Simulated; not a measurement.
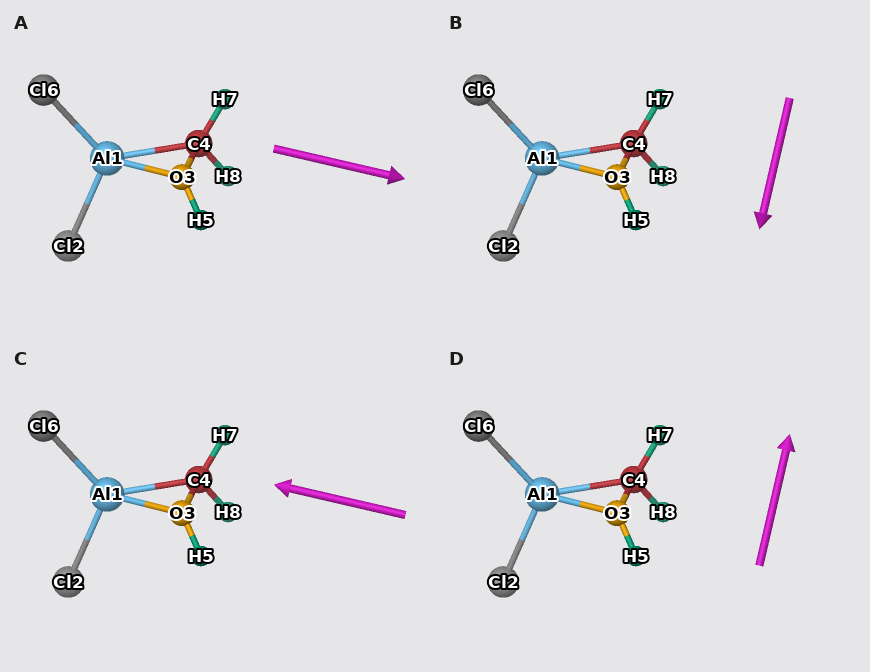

The same molecule four times, each with an arrow. The computed structure is the end point of a PBE0-D4/def2-TZVP optimisation. Method: RKS PBE0-D4/def2-TZVP.

**Which arrow points along the dipole moment, from the negative to the positive end?**

A. The dipole moment is 3.81 D; it points from the side of Cl6 to the side of H8 (the outermost atoms at the two ends).

The PBE0-D4/def2-TZVP run behind this (8 atoms in its input) took 2 min of wall time on 4 threads of Arm Neoverse V1. The host was shared, and the program was a development build.
